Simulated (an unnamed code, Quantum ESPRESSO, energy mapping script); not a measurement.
# CrTe in the zinc-blende structure: J from the energies of magnetic orders, part 2 of 2

How strongly do the moments of CrTe in the zinc-blende structure couple under PBE+U (3.85 eV), QE, GBRV? The plan is to run several orders and fit a Heisenberg model.

PBE with U = 3.85 eV on Cr d, ortho-atomic projectors; plane waves, U on orthogonalised atomic orbitals unless named otherwise, collinear spin, no spin–orbit coupling.

So far. Step 3 (Order 1: parallel, cell A of 4 atoms): The run ends ferromagnetic.

## (4) Compensated +− start in cell A (4 atoms)

Level of this step: PBE with U = 3.85 eV on Cr d, ortho-atomic projectors, GBRV potentials (Quantum ESPRESSO).

This order reverses 6 of the 12 neighbours at 4.43 Å and 6 of the 6 neighbours at 6.27 Å, counted for an average magnetic atom.

pw.in

```
&control
  calculation = 'scf'
  prefix = 'pw'
  outdir = './tmp/'
  pseudo_dir = './pseudo/'
  verbosity = 'low'
/
&system
  ibrav = 0
  nat = 4
  ntyp = 3
  ecutwfc = 45
  ecutrho = 360
  nbnd = 31
  occupations = 'smearing'
  smearing = 'fd'
  degauss = 0.00367493
  nspin = 2
  starting_magnetization(1) = 0.2143
  starting_magnetization(2) = -0.2143
/
&electrons
  conv_thr = 1.0e-08
  electron_maxstep = 120
  mixing_beta = 0.3
  mixing_mode = 'plain'
/
ATOMIC_SPECIES
  Cr1 51.9961 Cr.upf
  Cr2 51.9961 Cr.upf
  Te 127.6000 Te.upf
CELL_PARAMETERS angstrom
  0.00000000 -3.13401183 -3.13401183
  -3.13401183 0.00000000 -3.13401183
  3.13401183 3.13401183 -6.26802366
ATOMIC_POSITIONS crystal
  Cr1 0.50000000 0.50000000 0.50000000
  Cr2 0.00000000 0.00000000 0.00000000
  Te 0.12500000 0.12500000 0.62500000
  Te 0.62500000 0.62500000 0.12500000
K_POINTS automatic
  8 8 8 0 0 0
HUBBARD {ortho-atomic}
U Cr1-3d 3.85
U Cr2-3d 3.85
```

Started as:

```sh
> OMP_NUM_THREADS=1 mpirun -n 8 pw.x -nk 8 -in pw.in > pw.out
```

The log of the run:

```text
[banner, memory and clock lines left out]
Program PWSCF v.7.5 starts
[...]
unit-cell volume          =     830.9186 (a.u.)^3
     number of atoms/cell      =            4
[...]
number of electrons       =        40.00
     number of Kohn-Sham states=           31
     kinetic-energy cutoff     =      45.0000  Ry
     charge density cutoff     =     360.0000  Ry
     scf convergence threshold =      1.0E-08
[...]
Exchange-correlation= SLA  PW   PBE  PBE
[...]
Hubbard projectors: ortho-atomic
     Hubbard parameters of DFT+U (Dudarev formulation) in eV:
[...]
atomic species   magnetization
[...]
6 Sym. Ops. (no inversion) found
[...]
number of k points=    65  Fermi-Dirac smearing, width (Ry)=  0.0037
[...]
Number of occupied Hubbard levels =    6.8000
     Atomic wfc used for Hubbard projectors are orthogonalized
[...]
iteration #  1     ecut=    45.00 Ry     beta= 0.30
[...]
Number of occupied Hubbard levels =    7.4466
[...]
total energy              =    -403.04806140 Ry
     estimated scf accuracy    <       2.06842249 Ry
     total magnetization       =     0.00 Bohr mag/cell
     absolute magnetization    =     7.36 Bohr mag/cell
     iteration #  2     ecut=    45.00 Ry     beta= 0.30
[...]
total energy              =    -403.62099545 Ry
     estimated scf accuracy    <       0.48892644 Ry
     total magnetization       =    -0.00 Bohr mag/cell
     absolute magnetization    =     9.18 Bohr mag/cell
     iteration #  3     ecut=    45.00 Ry     beta= 0.30
[...]
total energy              =    -403.68966494 Ry
     estimated scf accuracy    <       0.07927285 Ry
     total magnetization       =     0.00 Bohr mag/cell
     absolute magnetization    =     8.90 Bohr mag/cell
[...]
total energy              =    -403.71159571 Ry
[...]
iteration # 13     ecut=    45.00 Ry     beta= 0.30
[...]
total energy              =    -403.71159600 Ry
     estimated scf accuracy    <       0.00000007 Ry
     total magnetization       =     0.00 Bohr mag/cell
     absolute magnetization    =     9.32 Bohr mag/cell
     iteration # 14     ecut=    45.00 Ry     beta= 0.30
[...]
Magnetic moment per site  (integrated on atomic sphere of radius R)
     atom   1 (R=0.253)  charge= 12.4469  magn=  3.8912
     atom   2 (R=0.253)  charge= 12.4469  magn= -3.8912
     atom   3 (R=0.253)  charge=  3.2379  magn= -0.1780
     atom   4 (R=0.253)  charge=  3.2379  magn=  0.1780
     End of self-consistent calculation
     =================== HUBBARD OCCUPATIONS ===================
     ------------------------ ATOM    1 ------------------------
     Tr[ns(  1)] (up, down, total) =   4.44581  0.15265  4.59845
     Atomic magnetic moment for atom   1 =   4.29316
     SPIN  1
     eigenvalues:
       0.814  0.814  0.900  0.959  0.959
     eigenvectors (columns):
       0.003 -0.001 -0.000  0.412  0.911
      -0.188  0.795  0.577  0.003  0.000
[...]
occupation matrix ns (before diag.):
[...]
SPIN  2
     eigenvalues:
[...]
eigenvectors (columns):
[...]
occupation matrix ns (before diag.):
[...]
------------------------ ATOM    2 ------------------------
     Tr[ns(  2)] (up, down, total) =   0.15265  4.44584  4.59850
     Atomic magnetic moment for atom   2 =  -4.29319
     SPIN  1
     eigenvalues:
[...]
eigenvectors (columns):
[...]
occupation matrix ns (before diag.):
[...]
SPIN  2
     eigenvalues:
[...]
eigenvectors (columns):
[...]
occupation matrix ns (before diag.):
[...]
-0.000  0.000 -0.000  0.959 -0.000
      -0.000  0.029  0.029 -0.000  0.843
     Number of occupied Hubbard levels =    9.1970
     Number of k-points >= 100: set verbosity='high' to print the bands.
     the Fermi energy is     5.5060 ev
!    total energy              =    -403.71159603 Ry
     estimated scf accuracy    <          9.3E-09 Ry
     smearing contrib. (-TS)   =      -0.00192892 Ry
     internal energy E=F+TS    =    -403.70966711 Ry
     The total energy is F=E-TS. E is the sum of the following terms:
     one-electron contribution =    -273.38769921 Ry
     hartree contribution      =     146.17479779 Ry
     xc contribution           =     -74.31999963 Ry
     ewald contribution        =    -202.35181373 Ry
     Hubbard energy            =       0.17504767 Ry
     total magnetization       =    -0.00 Bohr mag/cell
     absolute magnetization    =     9.32 Bohr mag/cell
     convergence has been achieved in  14 iterations
```

Spin moment in the sphere by atom:

```tsv
atom	spin moment in the sphere (μB)
Cr1	3.89
Cr2	-3.89
Te3	-0.18
Te4	0.18
```

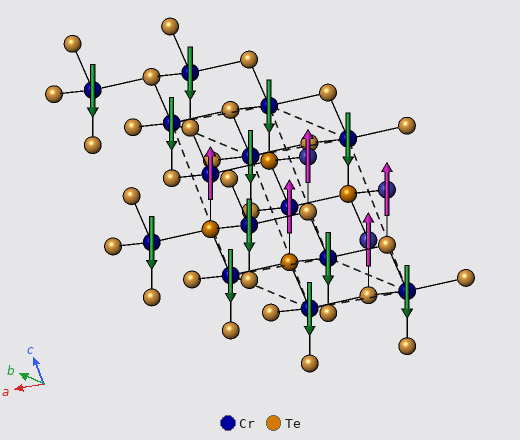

Spin moment in the sphere as arrows, the longest 3.89 μB. Up and down stand for the sign. Arrows give size and sign along the axis of quantisation, drawn up and down the page. The two directions have two colours. 1×2×1 cells are drawn. Some periodic images of atoms are drawn too.

The run ends antiferromagnetic, 217.53 meV a magnetic atom above the parallel order of its cell (energies taken at zero occupation width, not the printed F).

## (5) Run 3 (parallel; cell B, 4 atoms)

A new cell needs its own zero of energy.

This run holds the same structure in another cell (c 7.677 → 6.268 Å, α 73.2 → 90.0°, β 73.2 → 90.0°, γ 60.0 → 90.0°).

pw.in

```
&control
  calculation = 'scf'
  prefix = 'pw'
  outdir = './tmp/'
  pseudo_dir = './pseudo/'
  verbosity = 'low'
/
&system
  ibrav = 0
  nat = 4
  ntyp = 2
  ecutwfc = 45
  ecutrho = 360
  nbnd = 35
  occupations = 'smearing'
  smearing = 'fd'
  degauss = 0.00367493
  nspin = 2
  starting_magnetization(1) = 0.2143
/
&electrons
  conv_thr = 1.0e-08
  electron_maxstep = 120
  mixing_beta = 0.3
  mixing_mode = 'plain'
/
ATOMIC_SPECIES
  Cr 51.9961 Cr.upf
  Te 127.6000 Te.upf
CELL_PARAMETERS angstrom
  0.00000000 -3.13401183 -3.13401183
  0.00000000 3.13401183 -3.13401183
  6.26802366 0.00000000 0.00000000
ATOMIC_POSITIONS crystal
  Cr 0.50000000 0.50000000 0.50000000
  Cr 0.00000000 0.00000000 0.00000000
  Te 0.00000000 0.50000000 0.75000000
  Te 0.50000000 0.00000000 0.25000000
K_POINTS automatic
  7 7 5 0 0 0
HUBBARD {ortho-atomic}
U Cr-3d 3.85
```

The log of the run:

```text
[banner, memory and clock lines left out]
Program PWSCF v.7.5 starts
[...]
unit-cell volume          =     830.9186 (a.u.)^3
     number of atoms/cell      =            4
[...]
number of electrons       =        40.00
     number of Kohn-Sham states=           35
     kinetic-energy cutoff     =      45.0000  Ry
     charge density cutoff     =     360.0000  Ry
[...]
The total energy is F=E-TS. E is the sum of the following terms:
     one-electron contribution =    -273.50941852 Ry
     hartree contribution      =     146.28267019 Ry
     xc contribution           =     -74.33667049 Ry
     ewald contribution        =    -202.35181373 Ry
     Hubbard energy            =       0.17327606 Ry
     total magnetization       =     8.00 Bohr mag/cell
     absolute magnetization    =     9.62 Bohr mag/cell
     convergence has been achieved in  13 iterations
[key lines of the parts left out:]
!    total energy              =    -403.74344536 Ry
the Fermi energy is     5.6508 ev
```

The run ends ferromagnetic. For each magnetic atom its energy differs from the parallel run of the first cell by -0.63 meV, an error that one common reference would have brought in.

## (6) Run 4 (compensated +−; cell B, 4 atoms)

This order reverses 8 of the 12 neighbours at 4.43 Å and 0 of the 6 neighbours at 6.27 Å, counted for an average magnetic atom.

Edit pw.in of step 5 so:

```diff
@@ -10,6 +10,6 @@
   nat = 4
-  ntyp = 2
+  ntyp = 3
   ecutwfc = 45
   ecutrho = 360
-  nbnd = 35
+  nbnd = 31
   occupations = 'smearing'
@@ -19,2 +19,3 @@
   starting_magnetization(1) = 0.2143
+  starting_magnetization(2) = -0.2143
 /
@@ -27,3 +28,4 @@
 ATOMIC_SPECIES
-  Cr 51.9961 Cr.upf
+  Cr1 51.9961 Cr.upf
+  Cr2 51.9961 Cr.upf
   Te 127.6000 Te.upf
@@ -34,4 +36,4 @@
 ATOMIC_POSITIONS crystal
-  Cr 0.50000000 0.50000000 0.50000000
-  Cr 0.00000000 0.00000000 0.00000000
+  Cr1 0.50000000 0.50000000 0.50000000
+  Cr2 0.00000000 0.00000000 0.00000000
   Te 0.00000000 0.50000000 0.75000000
@@ -41,2 +43,3 @@
 HUBBARD {ortho-atomic}
-U Cr-3d 3.85
+U Cr1-3d 3.85
+U Cr2-3d 3.85
```

The log of the run:

```text
[banner, memory and clock lines left out]
Program PWSCF v.7.5 starts
[...]
unit-cell volume          =     830.9186 (a.u.)^3
     number of atoms/cell      =            4
[...]
number of electrons       =        40.00
     number of Kohn-Sham states=           31
     kinetic-energy cutoff     =      45.0000  Ry
     charge density cutoff     =     360.0000  Ry
[...]
The total energy is F=E-TS. E is the sum of the following terms:
     one-electron contribution =    -273.36389710 Ry
     hartree contribution      =     146.15831043 Ry
     xc contribution           =     -74.31564186 Ry
     ewald contribution        =    -202.35181373 Ry
     Hubbard energy            =       0.17484363 Ry
     total magnetization       =    -0.00 Bohr mag/cell
     absolute magnetization    =     9.11 Bohr mag/cell
     convergence has been achieved in  14 iterations
[key lines of the parts left out:]
!    total energy              =    -403.70021891 Ry
the Fermi energy is     5.4966 ev
```

The run ends antiferromagnetic, 295.87 meV a magnetic atom above the parallel order of its cell (energies taken at zero occupation width, not the printed F).

## (7) Parallel start in cell C (6 atoms)

A new cell needs its own zero of energy.

pw.in

```
&control
  calculation = 'scf'
  prefix = 'pw'
  outdir = './tmp/'
  pseudo_dir = './pseudo/'
  verbosity = 'low'
/
&system
  ibrav = 0
  nat = 6
  ntyp = 2
  ecutwfc = 45
  ecutrho = 360
  nbnd = 50
  occupations = 'smearing'
  smearing = 'fd'
  degauss = 0.00367493
  nspin = 2
  starting_magnetization(1) = 0.2143
/
&electrons
  conv_thr = 1.5e-08
  electron_maxstep = 120
  mixing_beta = 0.3
  mixing_mode = 'plain'
/
ATOMIC_SPECIES
  Cr 51.9961 Cr.upf
  Te 127.6000 Te.upf
CELL_PARAMETERS angstrom
  0.00000000 3.13401183 3.13401183
  -3.13401183 0.00000000 -3.13401183
  -6.26802366 -6.26802366 6.26802366
ATOMIC_POSITIONS crystal
  Cr 0.00000000 0.00000000 0.00000000
  Cr 0.33333333 0.66666667 0.66666667
  Cr 0.66666667 0.33333333 0.33333333
  Te 0.33333333 0.66666667 0.91666667
  Te 0.66666667 0.33333333 0.58333333
  Te 0.00000000 0.00000000 0.25000000
K_POINTS automatic
  8 8 3 0 0 0
HUBBARD {ortho-atomic}
U Cr-3d 3.85
```

The log of the run:

```text
[banner, memory and clock lines left out]
Program PWSCF v.7.5 starts
[...]
unit-cell volume          =    1246.3779 (a.u.)^3
     number of atoms/cell      =            6
[...]
number of electrons       =        60.00
     number of Kohn-Sham states=           50
     kinetic-energy cutoff     =      45.0000  Ry
     charge density cutoff     =     360.0000  Ry
[...]
The total energy is F=E-TS. E is the sum of the following terms:
     one-electron contribution =    -410.26996701 Ry
     hartree contribution      =     219.43156203 Ry
     xc contribution           =    -111.50591429 Ry
     ewald contribution        =    -303.52772060 Ry
     Hubbard energy            =       0.25987464 Ry
     total magnetization       =    12.00 Bohr mag/cell
     absolute magnetization    =    14.43 Bohr mag/cell
     convergence has been achieved in  14 iterations
[key lines of the parts left out:]
!    total energy              =    -605.61447564 Ry
the Fermi energy is     5.6521 ev
```

The run ends ferromagnetic. For each magnetic atom its energy differs from the parallel run of the first cell by 2.69 meV, an error that one common reference would have brought in.

## (8) Uncompensated ++− start in cell C (6 atoms)

This order reverses 4 of the 12 neighbours at 4.43 Å and 4 of the 6 neighbours at 6.27 Å, counted for an average magnetic atom.

Edit pw.in of step 7 so:

```diff
@@ -10,6 +10,6 @@
   nat = 6
-  ntyp = 2
+  ntyp = 3
   ecutwfc = 45
   ecutrho = 360
-  nbnd = 50
+  nbnd = 47
   occupations = 'smearing'
@@ -19,2 +19,3 @@
   starting_magnetization(1) = 0.2143
+  starting_magnetization(2) = -0.2143
 /
@@ -27,3 +28,4 @@
 ATOMIC_SPECIES
-  Cr 51.9961 Cr.upf
+  Cr1 51.9961 Cr.upf
+  Cr2 51.9961 Cr.upf
   Te 127.6000 Te.upf
@@ -34,5 +36,5 @@
 ATOMIC_POSITIONS crystal
-  Cr 0.00000000 0.00000000 0.00000000
-  Cr 0.33333333 0.66666667 0.66666667
-  Cr 0.66666667 0.33333333 0.33333333
+  Cr1 0.00000000 0.00000000 0.00000000
+  Cr1 0.33333333 0.66666667 0.66666667
+  Cr2 0.66666667 0.33333333 0.33333333
   Te 0.33333333 0.66666667 0.91666667
@@ -43,2 +45,3 @@
 HUBBARD {ortho-atomic}
-U Cr-3d 3.85
+U Cr1-3d 3.85
+U Cr2-3d 3.85
```

The log of the run:

```text
[banner, memory and clock lines left out]
Program PWSCF v.7.5 starts
[...]
unit-cell volume          =    1246.3779 (a.u.)^3
     number of atoms/cell      =            6
[...]
number of electrons       =        60.00
     number of Kohn-Sham states=           47
     kinetic-energy cutoff     =      45.0000  Ry
     charge density cutoff     =     360.0000  Ry
[...]
The total energy is F=E-TS. E is the sum of the following terms:
     one-electron contribution =    -410.15212634 Ry
     hartree contribution      =     219.32445937 Ry
     xc contribution           =    -111.48929047 Ry
     ewald contribution        =    -303.52772060 Ry
     Hubbard energy            =       0.26187055 Ry
     total magnetization       =     3.89 Bohr mag/cell
     absolute magnetization    =    14.17 Bohr mag/cell
     convergence has been achieved in  20 iterations
[key lines of the parts left out:]
!    total energy              =    -605.58521875 Ry
the Fermi energy is     5.5838 ev
```

The run ends ferrimagnetic, 132.91 meV a magnetic atom above the parallel order of its cell (energies taken at zero occupation width, not the printed F).

## (9) Mapping onto a Heisenberg model

Each energy difference is a sum of couplings weighted by the pairs that the order reverses. A few near shells are fitted to the differences by least squares. Energies are those extrapolated to zero occupation width, not the free energies F.

Energies from the parallel order of the same cell:

```tsv
order	atoms	energy (meV a magnetic atom)	moments (μB)	moments kept as typed	opposed neighbours at 4.43, 6.27 Å
parallel in cell A	4	0.00	3.91	yes	0, 0
compensated +− in cell A	4	217.53	3.89	yes	6, 6
parallel in cell B	4	0.00	3.91	yes	0, 0
compensated +− in cell B	4	295.87	3.89	yes	8, 0
parallel in cell C	6	0.00	3.91	yes	0, 0
uncompensated ++− in cell C	6	132.91	3.89 to 3.91	yes	4, 4
```

The Heisenberg fit (each pair counts twice, positive J is ferromagnetic):

```tsv
pair	distance (Å)	neighbours	J (meV)
Cr–Cr	4.43	12	18.5
Cr–Cr	6.27	6	-0.830
```

Adding the shell at 7.68 Å gives 22, -0.36 and -1.5 meV and a mean-field temperature of 1700 K, an exact solve that tests nothing.

In mean field these couplings order at 1678 K, at q = 0 (the pattern repeats with the chemical cell).

## (10) Monte Carlo

Mean field ignores fluctuations and overstates the ordering temperature, so the model is also sampled. The heat capacity peaks where order sets in.

Classical unit spins with these couplings on 10×10×10 copies of a cell that holds the lowest order (1000 spins), heat-bath sweeps, cooled from random directions, 904 sweeps to settle and 2712 measured at each temperature, averaged over 8 runs.

```tsv
T (K)	order along the lowest pattern	net moment	heat capacity (k_B a spin)
201	0.95	0.95	1.04
344	0.91	0.91	1.05
559	0.84	0.84	1.18
702	0.79	0.79	1.23
845	0.73	0.73	1.36
1059	0.61	0.61	1.65
1202	0.49	0.49	2.05
1274	0.40	0.40	2.41
1345	0.28	0.28	2.03
1488	0.12	0.12	0.72
1703	0.08	0.08	0.37
1846	0.07	0.07	0.27
```

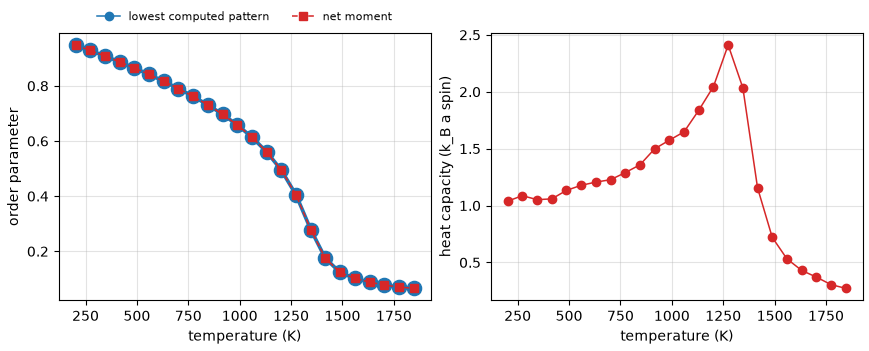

Order parameter and heat capacity against temperature.

The smoothed heat capacity peaks at 1260 K.

## (11) Outcome

```
lowest order tried                    : parallel
largest fitted value, Cr–Cr at 4.43 Å : 18.5 meV
ordering temperature, mean field      : 1678 K
heat-capacity peak, Monte Carlo       : 1260 K
```

**Reading.** Of the orders tried, CrTe in the zinc-blende structure prefers parallel moments under PBE+U (3.85 eV), QE, GBRV, and the heat capacity of the fitted model peaks near 1260 K (Monte Carlo, classical spins). The largest fitted coupling is the Cr–Cr pair at 4.43 Å, ferromagnetic at 18 meV, across a ligand at about 109°. The orders also reverse pairs at 7.68 and 8.86 Å, which are not fitted, so the fitted values hold their part too. With 3 differences for 2 couplings the fit misses by 8.4 meV at most, a small part of the spread. In the fitted orders moments change by up to 0.67 % against the parallel run of the same cell, so their size stays put. Every order is gapless on its mesh at this level. In a metal exchange reaches farther, and a short model of fixed moments is less apt. Monte Carlo puts the peak at 0.75 of the mean-field temperature, since mean field leaves out fluctuations. In tests on simple cubic and body-centred models such peaks lay 5 to 6 % under the bulk value. The parallel order holds 4 μB a magnetic atom, spin 2; the common factor (S+1)/S would raise the classical 1260 K to 1890 K, a correction that often overshoots. The cell was built from a prototype and relaxed; a distortion that needs a larger cell, or another structure that the compound may prefer, is not captured.

[Logs and program files are shortened in this print: banners, set-up blocks, solver, clock and traceback lines can be left out without a mark of their own.]

[Logs are printed without paths, hosts, clocks, repeated set-up lines and the standing remarks that a program may print on its own settings, such as how far it seeks lower states.]

[Hosts, paths, dates, database ids (printed as entryN), source tags and the programs' standing remarks are cut or masked in the printed files.]

[Where a cell is said to come from a database of computed structures, the database is the Materials Project.]
